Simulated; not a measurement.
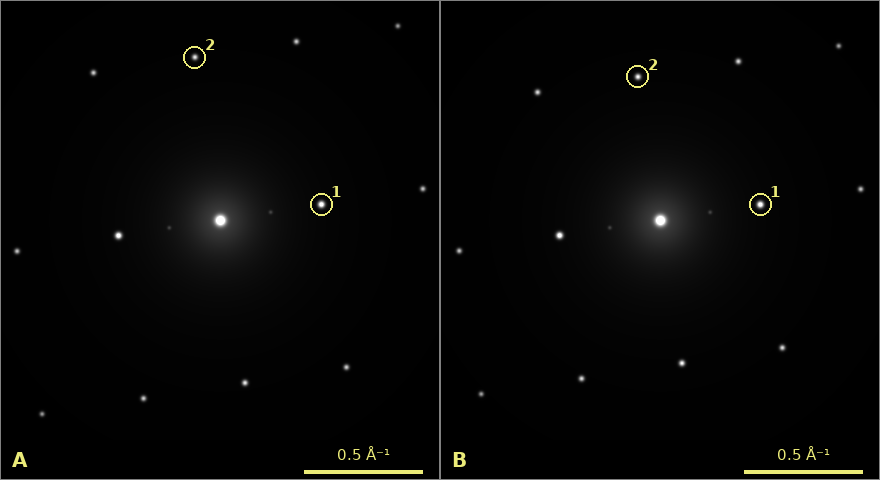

Kinematic electron diffraction patterns (200 kV, B = 0.5 Å², same scale) along [001] of the run's own cell, for the start and the end of one relaxation of SbMo3 with DFT, PAW plane waves, pbesol, spin-orbit. k mesh 6×4×4. The start is a generated model structure, and the relaxation ends in the nearest stationary point of its symmetry, not necessarily the ground state. Spot 1 is 0 -2 0 and spot 2 is 2 0 0 in both.

Start structure:

```
CELL_PARAMETERS angstrom
2.84595 0.00000 0.00000
0.00000 4.56790 0.00000
0.00000 0.00000 4.93310
ATOMIC_POSITIONS crystal
Sb 0.00000 0.00000 0.97512
Mo 0.50000 0.00000 0.50000
Mo 0.00000 0.50000 0.64808
Mo 0.50000 0.50000 0.16016
```

Question: Which pattern belongs to the start structure, and which to the relaxed one?

Answer: A is the start: its cell gives d(1) = 2.284 Å, d(2) = 1.423 Å and an angle of 90.0°. B is the relaxed structure, with d(1) = 2.308 Å (+1.1 %), d(2) = 1.618 Å (+13.7 %) and 90.0°.

Question: Summarise the relaxation behind the change.

Answer: The volume changed by +2.8 % to 16.48 Å³ an atom; with the mean shift removed, the atoms moved by up to 0.20 Å relative to the cell; the space group stayed Pmm2 (No. 25); the free energy fell by 190 meV an atom. Relaxed cell: a = 3.237 Å, b = 4.617 Å, c = 4.411 Å, α = 90.00°, β = 90.00°, γ = 90.00°.

Cost: the run behind this (4 atoms in its input) took 7.2 min of wall time on 2 threads of Intel Xeon Platinum 8488C (Sapphire Rapids). The command was `dft run input.yaml --threads 2 --pin off --max-ram 3584MiB --backend cpu --events-out ev --progress --plain --runs-dir out`. The host was shared with other jobs. The program was a development build.
